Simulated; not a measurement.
# Structure of LaH₃

LaH₃ in the tetragonal space group P4̄m2; a = 4.508 Å and c = 4.568 Å. This is the relaxed structure, by PBE.

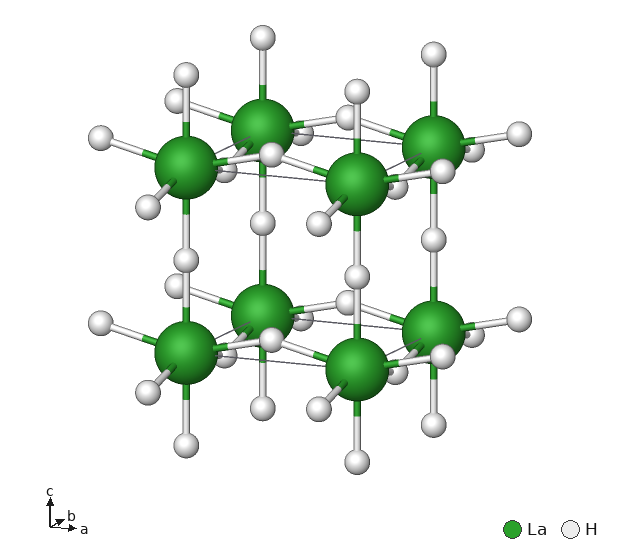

Atoms beyond the cell are drawn where they complete the neighbours of those inside.

**How many H atoms surround each La, and how far away?** Six H, 2.28–2.31 Å away.

**And seen from H: to which atoms is it bound?** To two La.

**Which formula do these two numbers give?** Each La has 6 bonds to H and each H has 2 to La, so there are 6/2 = 3 H for each La: LaH₃.

The structure was constructed for the calculation and doesn't come from an experiment.

Cost of the run (cell relaxation, PBE, LaH3, 4 atoms, k-mesh 8×8×8, cutoff 420 eV): 16 s of wall time on 4 threads of Arm Neoverse V2, shared host.
